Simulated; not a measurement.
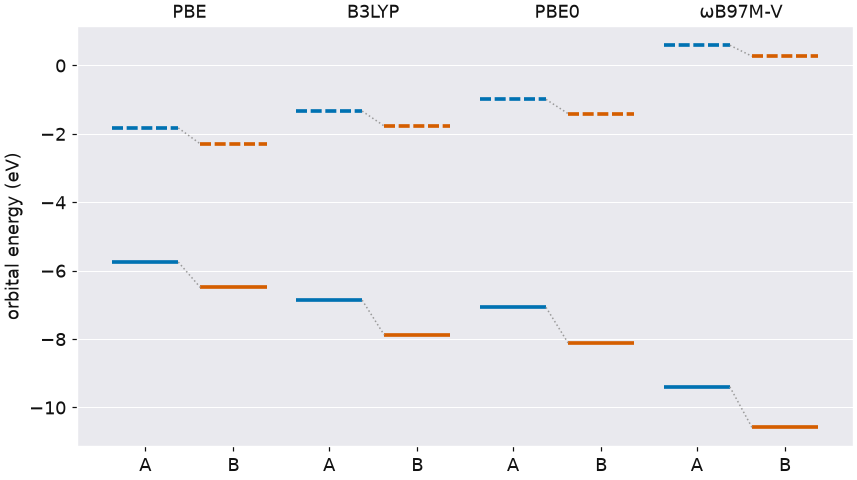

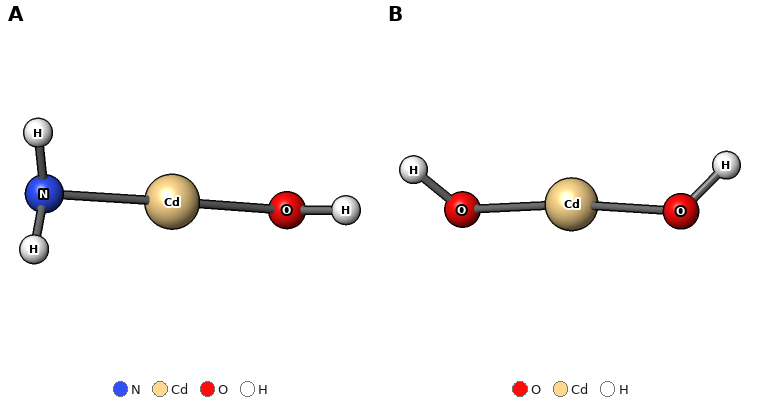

One change: A, CdNH₃O (SMILES [NH2][Cd][OH]), becomes B, CdH₂O₂ (SMILES [OH][Cd][OH]). NH₂ on Cd is replaced by OH. HOMO (solid) and LUMO (dashed) computed in def2-TZVPP at PBE0-D4/def2-TZVP geometries, both minima by their frequencies, gas phase. Empty levels above zero depend strongly on the basis.

Question: What does the change do to HOMO and LUMO?

Answer: PBE: the HOMO falls by 0.74 eV, the LUMO falls by 0.47 eV, and the separation goes from 3.92 to 4.20 eV. B3LYP: the HOMO falls by 1.02 eV, the LUMO falls by 0.44 eV, and the separation goes from 5.53 to 6.11 eV. PBE0: the HOMO falls by 1.04 eV, the LUMO falls by 0.41 eV, and the separation goes from 6.08 to 6.71 eV. ωB97M-V: the HOMO falls by 1.18 eV, the LUMO falls by 0.32 eV, and the separation goes from 9.99 to 10.85 eV.

Question: Do the functionals agree on the effect?

Answer: They agree on the direction for both levels; the HOMO shift lies between −1.18 and −0.74 eV and the LUMO shift between −0.47 and −0.32 eV, while the separations themselves differ by up to 6.7 eV between functionals.

Caveats: core potentials past krypton.
